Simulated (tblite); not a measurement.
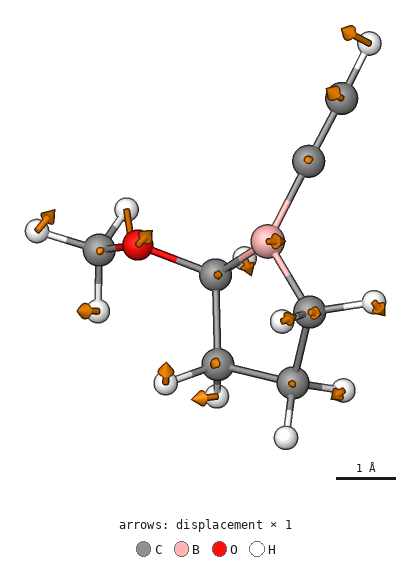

A relaxation of C7H11BO. The starting structure is drawn; orange arrows show the displacements, at their true length. The two geometries are superimposed by the best rigid fit.

Style: ball-and-stick. Shown at a tilt.

Computed with GFN2-xTB geometry optimisation, gas phase (tblite 0.8.0). 

Atoms of which element are displaced furthest, and by how much?

Answer. Hydrogen: up to 0.83 Å, against 0.48 Å for carbon.

What did the optimiser do to the structure, and how much energy did it gain?

Answer. Over 93 geometry steps the energy falls by 44.3 kJ/mol. The largest move after the best rigid fit is that of an H atom, 0.83 Å. Largest moves by element: H 0.83 Å, C 0.48 Å, O 0.48 Å, B 0.40 Å. Among the contacts that change: B–C 1.535 → 1.494 Å, C–H 1.123 → 1.094 Å, C–C 1.521 → 1.537 Å, B–C 1.564 → 1.577 Å. Among the angles between lasting bonds that change: C–B–C 119.2° → 126.1°, C–B–C 121.3° → 127.4°, B–C–O 108.9° → 114.9°.

Run time: the GFN2-xTB geometry optimisation behind this (20 atoms in its input) took 0.67 s of wall time on one thread of Arm Neoverse V1, with a peak memory of 0.18 GiB. The host was shared with other jobs.
